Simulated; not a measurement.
# C2H4ClNO: up Jacob's ladder to CCSD(T)

How much do the methods differ for C2H4ClNO? The plan is to run it at one geometry with functionals of several rungs and with coupled cluster, and see how far each lands from CCSD(T) at the basis-set limit for the atomisation energy.

Method: functionals in def2-TZVPP, the program's frozen cores in correlated methods; program: unnamed code, Gaussian basis.

Levels to be run: LDA (SPW92), PBE-D4, revPBE-D4, BLYP-D4, r2SCAN-D4, B97M-V, PBE0-D4, B3LYP-D4, r2SCANh-D4, r2SCAN0-D4, HSE06-D4, BHLYP-D4, CAM-B3LYP-D4, LC-ωPBE, ωB97X-V, ωB97M-V, B2PLYP, PBE-QIDH; CCSD(T)/def2-SVP; CCSD(T)/def2-TZVPP; MP2/def2-QZVPP; extrapolation to the limit; RPA on PBE.

## 1. The relaxed structure

All runs share one geometry, relaxed beforehand with PBE0-D4 in a triple-zeta def2 set.

9 atoms, charge 0, spin multiplicity 1.

Atoms are counted from 1 here; the program's logs count them from 0.

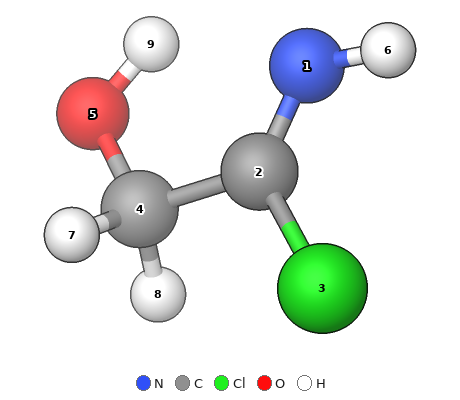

The structure; nitrogen blue, carbon grey, chlorine green, oxygen red, hydrogen white; atoms are numbered from 1 in the order of the file.

## 2. LDA

This LDA is Slater exchange with PW92 correlation.

Input file in.yaml:

```yaml
crystal:
  periodic: [false, false, false]
  atoms:
    - {symbol: N, position_ang: [0.762339, 1.255120, 0.194067]}
    - {symbol: C, position_ang: [0.668604, 0.017348, 0.059657]}
    - {symbol: Cl, position_ang: [2.016491, -1.097016, 0.067600]}
    - {symbol: C, position_ang: [-0.660077, -0.646664, -0.127545]}
    - {symbol: O, position_ang: [-1.701179, 0.274330, -0.127209]}
    - {symbol: H, position_ang: [1.709627, 1.598939, 0.314652]}
    - {symbol: H, position_ang: [-0.783883, -1.385779, 0.675746]}
    - {symbol: H, position_ang: [-0.626866, -1.207604, -1.071551]}
    - {symbol: H, position_ang: [-1.296557, 1.145227, -0.002417]}
basis:
  gaussian: {orbitals: def2-TZVPP}
hamiltonian: {xc: lda}
output: {orbitals: {seedname: orbitals}}
```

Command:

```console
$ dft run in.yaml --threads 2 --pin off --events-out ev --progress --plain --max-ram 4352MiB
```

Further steps of the session: PBE-D4 (GGA); revPBE-D4 (GGA); BLYP-D4 (GGA); r2SCAN-D4 (meta-GGA); B97M-V (meta-GGA); B3LYP-D4 (hybrid); r2SCANh-D4 (hybrid); r2SCAN0-D4 (hybrid); HSE06-D4 (hybrid); BHLYP-D4 (hybrid); CAM-B3LYP-D4 (range-separated); LC-ωPBE (range-separated); ωB97X-V (range-separated); ωB97M-V (range-separated); B2PLYP (double hybrid); PBE-QIDH (double hybrid); CCSD(T) in def2-SVP; CCSD(T) in def2-TZVPP; MP2 in def2-QZVPP; RPA on PBE orbitals.

Before running them: what should the planned runs give, taken together? Wanted: atomisation energy, CCSD(T)/CBS; farthest beyond LDA; mean size of error, GGA; mean size of error, meta-GGA; mean size of error, hybrid; mean size of error, range-separated; mean size of error, double hybrid; gap, smallest and largest; T1 diagnostic.

The runs gave:

| quantity | value |
| --- | --- |
| atomisation energy, CCSD(T)/CBS | 35.718 eV |
| functionals within 0.179 eV (0.5 %) | r2SCAN-D4, B97M-V, B3LYP-D4, CAM-B3LYP-D4, LC-ωPBE, ωB97X-V |
| farthest beyond LDA | BHLYP-D4 (-1.635 eV) |
| mean size of error, GGA | 0.789 eV |
| mean size of error, meta-GGA | 0.140 eV |
| mean size of error, hybrid | 0.567 eV |
| mean size of error, range-separated | 0.136 eV |
| mean size of error, double hybrid | 0.285 eV |
| gap, smallest and largest | 4.57 eV (LDA (SPW92)), 12.67 eV (LC-ωPBE) |
| T1 diagnostic | 0.0120 |
| triples share of the correlation energy | 4.2 % |

**Reading.** The LDA atomisation energy is off by 6.692 eV (19 %): it overbinds. PBE-D4 is off by +1.570 eV. Double hybrids carry the basis error of their MP2 part in triple zeta, and no dispersion term here, so their miss is partly the set-up's. The rungs range-separated, meta-GGA miss on average by less than the doubt on the reference (0.179 eV), so they tie; GGA functionals have the largest mean beyond LDA (0.789 eV). The reference freezes the cores and leaves out relativity and excitations past (T), so misses under about 0.179 eV can't be ranked. Hartree-Fock recovers 67 % of the binding; the rest is correlation. CCSD(T) in def2-SVP is off by -2.189 eV, so the small basis spoils what the method gains. The gap grows from 4.6 to 12.7 eV across the functionals, mostly with the share of exact exchange.

Time and hardware: 22 of the runs behind this (inputs of 9 atoms) needed 1.9 s to 2.9 min of wall time each (median 6.8 s), on 2 threads of Arm Neoverse V2. Among them: BLYP-D4/def2-TZVPP single point, 2.8 s; PBE-D4/def2-TZVPP single point, 3.8 s; CAM-B3LYP-D4/def2-TZVPP single point, 4.5 s; r2SCAN0-D4/def2-TZVPP single point, 7 s; B97M-V/def2-TZVPP single point, 14 s; CCSD(T)/def2-TZVPP single point, 2.9 min. Each time covers all that its run computed. The hosts were shared with other jobs. The program was a development build.
